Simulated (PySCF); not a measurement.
CBrF$_{3}$, SMILES `FC(F)(F)Br`.

PySCF calculation, HF/def2-SVPD, gas phase; geometry: GFN2-xTB. No frequency check shows the geometry to be a minimum. GFN2-xTB bond lengths at metals and heavier atoms can be off by up to 0.1 Å and shapes distorted, which carries into these values.

Geometry (Å), atoms numbered from 1:

```
F1      -1.2712   -1.2113   -0.2587
C2      -0.8186   -0.0000    0.0000
F3      -1.2712    0.3816    1.1783
F4      -1.2712    0.8297   -0.9197
Br5      1.1210    0.0000    0.0000
```

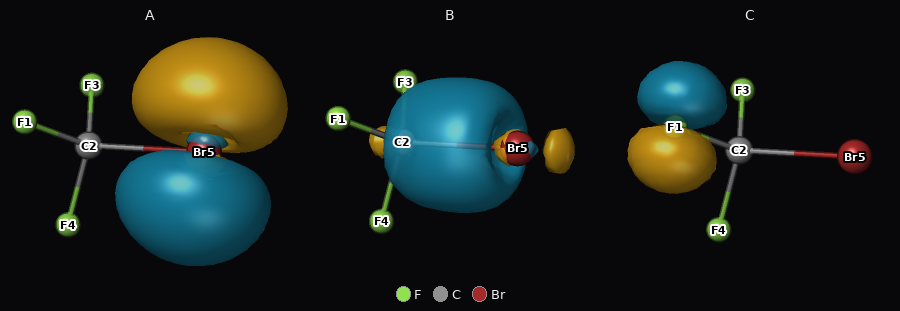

Intrinsic bond orbitals (IBO), occupied; each surface holds about 80 % of the orbital's density. Energies are diagonal elements of the Fock matrix.

**Identify each orbital.**

By panel:
- A: lone pair on Br5 (p-type) (Br5 99 %; −12.8 eV)
- B: σ bond C2–Br5 (C2 50 %, Br5 50 %; −22.4 eV)
- C: lone pair on F1 (p-type) (F1 97 %; −20.2 eV)

The PySCF run behind this (5 atoms in its input) took 1.6 s of wall time on one thread of Intel Xeon Platinum 8488C (Sapphire Rapids). The host was shared, so the time is rough.
